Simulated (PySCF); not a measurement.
# C$_{4}$H$_{5}$ClFSi (SMILES FC1=C[C@H]1[SiH]CCl) (doublet): what the fields show

The calculation's input:

```
{"job": {"kind": "epr", "basis": "pcH-1"}, "charge": 0, "multiplicity": 2}
F      1.790305     2.173165    -0.703339
C      1.779701     0.870257    -0.512505
C      2.386648    -0.210730    -0.155591
C      0.896538    -0.335893    -0.519896
Si    -0.417155    -0.563607     0.823177
C     -2.141373    -0.213633     0.068570
Cl    -3.374621    -0.398887     1.350236
H      3.251458    -0.738047     0.157632
H      0.673244    -0.772815    -1.494426
H     -0.189855     0.279568     1.994520
H     -2.417150    -0.897299    -0.731468
H     -2.236543     0.807236    -0.302935
```

Run with:

```sh
OMP_NUM_THREADS=1 python probes_run.py task.json out
```

Geometry: GFN2-xTB.

The calculation used UKS B3LYP, pcH-1 on C Cl F H Si, non-relativistic, mean-field spin-orbit, GIAO in PySCF.

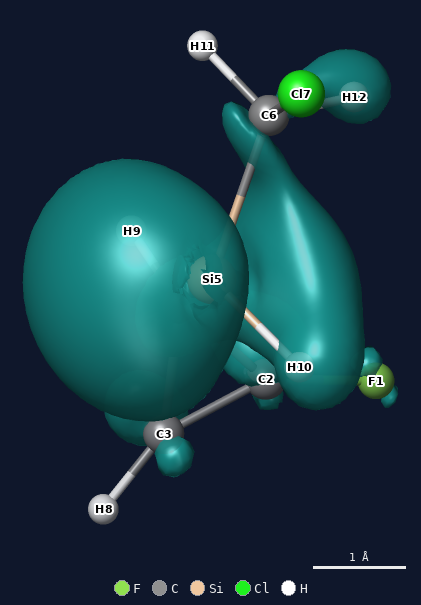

Figure 1. Isosurfaces of the spin density at +0.015 (teal) and −0.015 e/Å³ (pink), seen at an oblique angle.

> Which atoms carry the spin?

The unpaired spin (1 electron) lies mostly on Si5 (about 0.8), in electrons by Hirshfeld's partition.

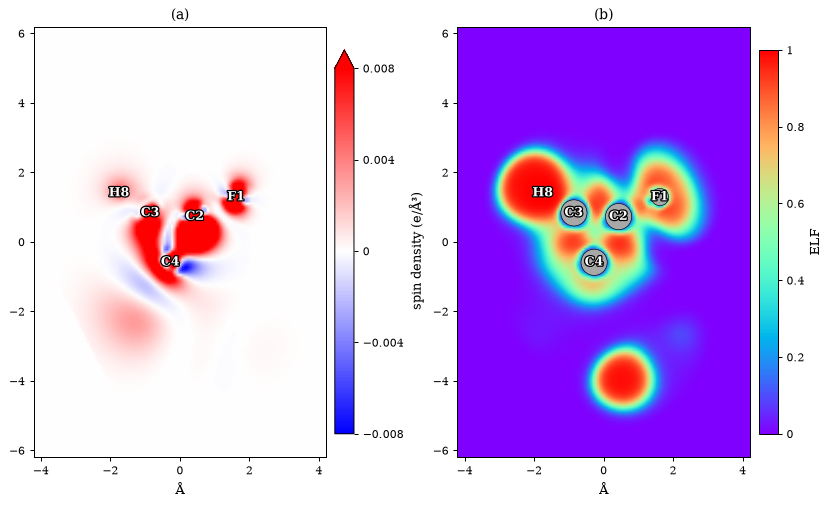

Figure 2. (a) spin density (α minus β); (b) ELF on the plane of atoms F1, C2 and C3. Grey discs cover the atomic cores in the ELF map.

> Read the bonding off the picture.

Atoms in the plane: F, C and H.
C–C (1.29 Å): the ELF peaks at about 0.85 between the atoms; a multiple bond.
C–F (1.32 Å): the ELF peaks at about 0.85 between the atoms (a shared but strongly polarised pair).
C–H (1.06 Å): the ELF climbs to about 1 towards the hydrogen, as it does in any bond to H; an ordinary covalent bond to hydrogen.
C–C (1.49 Å): the ELF peaks at about 0.80 between the atoms (localised, covalent bonding).
The ELF also peaks beside F1, away from the bonds: non-bonding electrons, paired or unpaired.

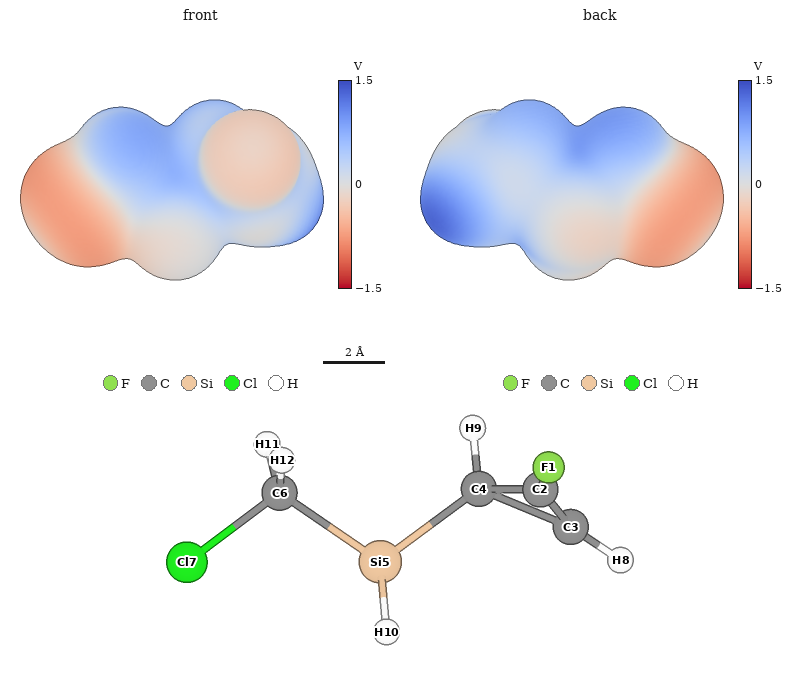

Figure 3. The molecular electrostatic potential painted on the density surface at 0.001 e/bohr³, seen from the front and from behind; the colour scale runs from red (negative) to blue (positive). The bare structure is drawn below in the same view.

> Describe the electrostatic potential map.

The most negative region (about −0.7 V) lies over Cl7, the most positive (about +1.2 V) over H8.

The PySCF run behind this (12 atoms in its input) needed 64 s (wall time) on one thread of Arm Neoverse V1, with a peak memory of 0.91 GiB. The host was shared, so the time is rough.
